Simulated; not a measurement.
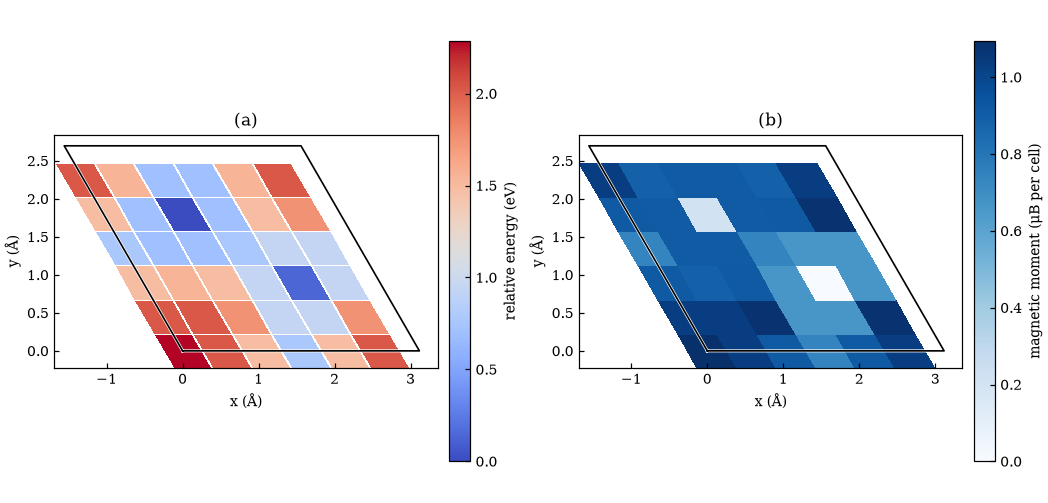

C on a two-dimensional sheet of Nb₂N of the M2X type (3 atoms of substrate and one adsorbate in a 1 × 1 cell). 
- C is moved over the surface cell; relaxed at each place: the height of the adsorbate's atoms; substrate rigid; the origin of the map has the adsorbate above Nb1.
- Places are given modulo a cell vector. The map is drawn in real space over the plane of the surface.
- The grid has 6 × 6 points; 10 points were computed and 26 follow by symmetry.
- Energies: eV, counted from the lowest grid point.
- The magnetic moment jumps between some neighbouring points. With one adsorbate in each 1 × 1 cell, its nearest image is 3.1 Å away, so neighbouring adsorbates interact.
- All numbers below come from DFT PBE+D3(BJ), scalar-relativistic, plane waves, PAW. Settings: cutoff 420 eV, k-mesh 9×9×1, gaussian smearing 0.1 eV, spin-polarised.

Panel (a) is the energy; panel (b) is the computed magnetic moment, in μB per cell.

In the figure: one coloured cell a grid point, the outline of one cell of the plane.

> How does the magnetic moment vary over the map, and what is it at the lowest grid point?

It runs from 0.00 μB per cell at a threefold hollow over a second-layer N atom, (4/6, 2/6) of the cell vectors to 1.09 μB per cell at the top site over a surface Nb atom, (0/6, 0/6) of the cell vectors. At the lowest grid point, a threefold hollow over a third-layer Nb atom, (2/6, 4/6) of the cell vectors, it is 0.21 μB per cell.

PAW datasets: the set soft_1.

The run behind this (4 atoms in its input) took 16 min on one thread of Arm Neoverse V1. Command: `dft run input.yaml --threads 1 --pin off --max-ram 3072MiB --backend cpu --events-out ev --progress --plain --runs-dir out`. The host was shared, and the program was a development build.
